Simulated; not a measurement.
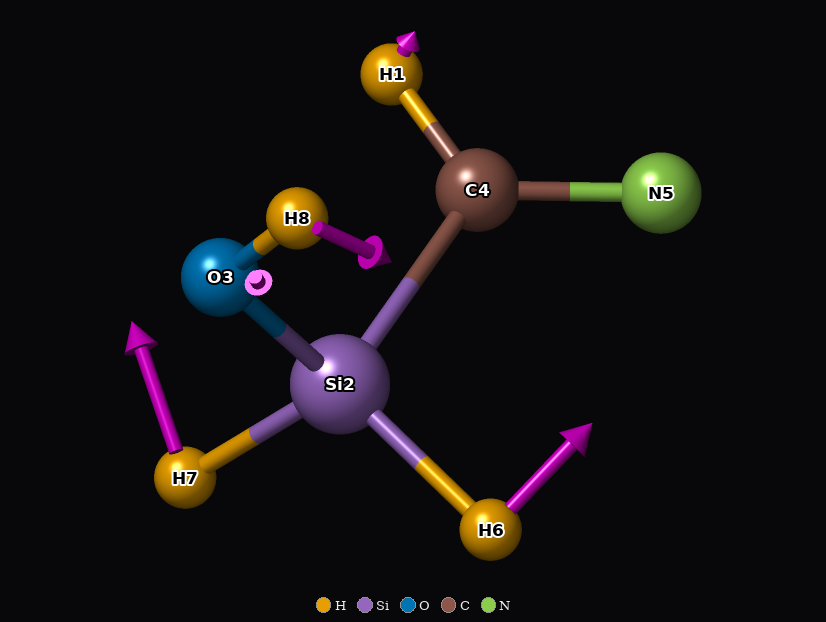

The arrows show one normal mode. State: neutral, doublet. Harmonic vibrations computed with UKS PBE0-D4/def2-TZVP at a stationary point of the same level.

**At what wavenumber does it lie?**

918 cm⁻¹; it is mode 11 of 18 counted from the lowest.

Run time: the PBE0-D4/def2-TZVP vibrational analysis behind this (8 atoms in its input) took 69 s of wall time on 4 threads of Arm Neoverse V1. The host was shared, and the program was a development build.
